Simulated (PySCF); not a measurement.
# Be2H4 ((HBe-mu-H)2) at MP2/def2-TZVPPD

Aim: the vertical ionisation energy of Be2H4 ((HBe-mu-H)2) at MP2/def2-TZVPPD, from 2 runs. The job is set up through a Python script.

The calculation is run with PySCF 2.14.0.

## Step 1: The structure to begin with

Be2H4: 6 atoms, total charge 0, spin state singlet. The shape comes from GFN2-xTB, which is rough for such elements, and wasn't checked as a minimum.

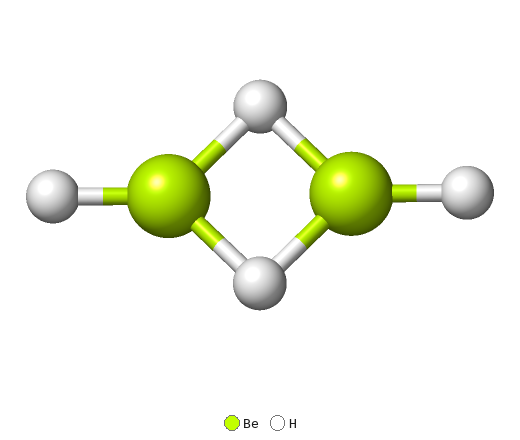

Viewed from a chosen angle; beryllium green, hydrogen white.

## Step 2: The energy at MP2/def2-TZVPPD

Input file input.py:

```python
from pyscf import gto, mp

mol = gto.Mole()
mol.atom = '''
Be      -0.467270       0.905320       0.084100
H       -1.048410       2.053320       0.200840
H       -0.946290      -0.489430       0.077920
Be       0.466060      -0.904900      -0.086820
H        1.050010      -2.053650      -0.189130
H        0.945900       0.489340      -0.086910
'''
mol.charge = 0
mol.max_memory = 1860
mol.verbose = 3
mol.basis = 'def2-tzvppd'
mol.build()

mf = mol.RHF()
mf.conv_tol = 1e-10
mf.kernel()
if not mf.converged:
    mf = mf.newton().run(mf.mo_coeff, mf.mo_occ)

pt = mp.MP2(mf).run()
e_tot = pt.e_tot
print('Final energy', e_tot)
```

Launch:

```
OMP_NUM_THREADS=1 python input.py
```

Output:

```text
converged SCF energy = -31.5782212317398
E(RMP2) = -31.7648903098033  E_corr = -0.186669078063473
E(SCS-RMP2) = -31.7924794976165  E_corr = -0.214258265876676
Final energy -31.764890309803313
```

Run time: 2.5 s. Hardware: 1 thread of Arm Neoverse V1, shared host; peak memory 0.3 GiB.

## Step 3: The doublet cation

Input file calc.py:

```python
from pyscf import gto, mp

molecule = gto.M(
    atom='''
Be    -0.883012     1.710807     0.158926
H     -1.981208     3.880212     0.379533
H     -1.788229    -0.924889     0.147247
Be     0.880726    -1.710013    -0.164066
H      1.984231    -3.880836    -0.357404
H      1.787492     0.924719    -0.164236
''',
    verbose=3,
    charge=1,
    basis='def2-tzvppd',
    spin=1,
    max_memory=1860,
    unit='bohr',
)

myscf = molecule.UHF()
myscf.conv_tol = 1e-10
myscf.kernel()
if not myscf.converged:
    myscf = myscf.newton().run(myscf.mo_coeff, myscf.mo_occ)

pt = mp.MP2(myscf).run()
e_final = pt.e_tot
print('Final energy', e_final)
```

Launch:

```
OMP_NUM_THREADS=1 python calc.py
```

Output:

```text
converged SCF energy = -31.1481266607439  <S^2> = 0.78838524  2S+1 = 2.0380238
E(UMP2) = -31.3056633106969  E_corr = -0.157536649952944
E(SCS-UMP2) = -31.330081747257  E_corr = -0.181955086513061
Final energy -31.305663310696858
```

Run time: 6.3 s. Hardware: 1 thread of Arm Neoverse V1, shared host; peak memory 0.3 GiB.

## Step 4: Results

Level: MP2/def2-TZVPPD.

| quantity | value |
| --- | --- |
| singlet Be2H4: total energy | -31.76489 Eh |
| singlet Be2H4: dipole moment (Hartree–Fock density) | 0.03 D |
| singlet Be2H4: HOMO energy (Hartree–Fock orbitals) | -12.29 eV |
| singlet Be2H4: LUMO energy (Hartree–Fock orbitals) | 0.30 eV |
| singlet Be2H4: HOMO–LUMO gap (Hartree–Fock orbitals) | 12.59 eV |
| singlet Be2H4: correlation energy | -186.7 mEh |
| doublet cation: total energy | -31.30566 Eh |
| doublet cation: HOMO energy (Hartree–Fock orbitals) (highest over α and β) | -18.36 eV |
| doublet cation: LUMO energy (Hartree–Fock orbitals) (lowest over α and β) | -10.70 eV |
| doublet cation: correlation energy | -157.5 mEh |
| doublet cation: ⟨S²⟩ of the reference determinant | 0.788 |
| vertical ionisation energy (to the doublet cation) | 12.496 eV |

**Reading.** Removing an electron at fixed nuclei costs 12.50 eV (1206 kJ/mol). Mulliken charges (doublet cation) of the mean-field density run from +0.01 on H5 to +0.26 on Be1; in a basis this large or diffuse they mean little.
